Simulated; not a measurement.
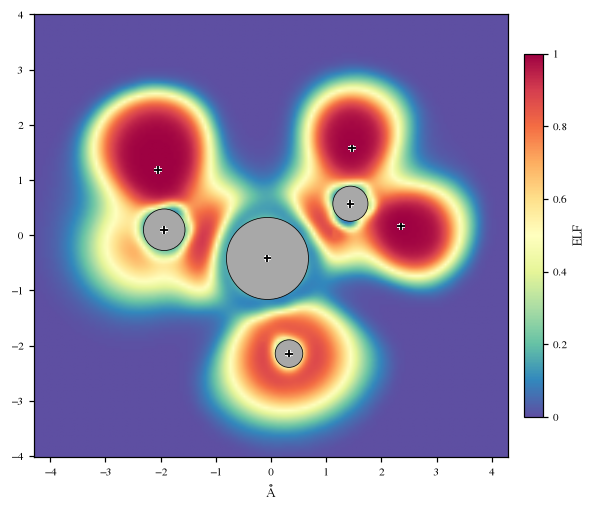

The electron localisation function on a plane through atoms (crosses mark nuclei in the plane; grey discs cover the cores).

Computed with RKS PBE0-D4/def2-TZVPP.

Candidates:
A. CH₇BrGe
B. CH₅FGaN···H₂
C. FH₅Si₂···CH₄

Q: Which candidate gave the map?

A: Candidate B: CH₅FGaN···H₂ on the plane of atoms Ga1, C3 and H8, which holds Ga, C, N, F and H. Ga–F (1.77 Å): the ELF peaks at about 0.85 in the valence shell of F, 0.5 Å from its nucleus, and is about 0.15 at the midpoint. Ga–N (1.80 Å): the ELF peaks at about 0.85 in the valence shell of N, 0.6 Å from its nucleus, and is about 0.30 at the midpoint.

Time and hardware: 3 timed runs behind this (PBE0-D4/def2-TZVPP) needed 0.8 to 1.1 s of wall time each, on 8 threads of Intel Xeon 6975P-C. Shared hosts; development build.
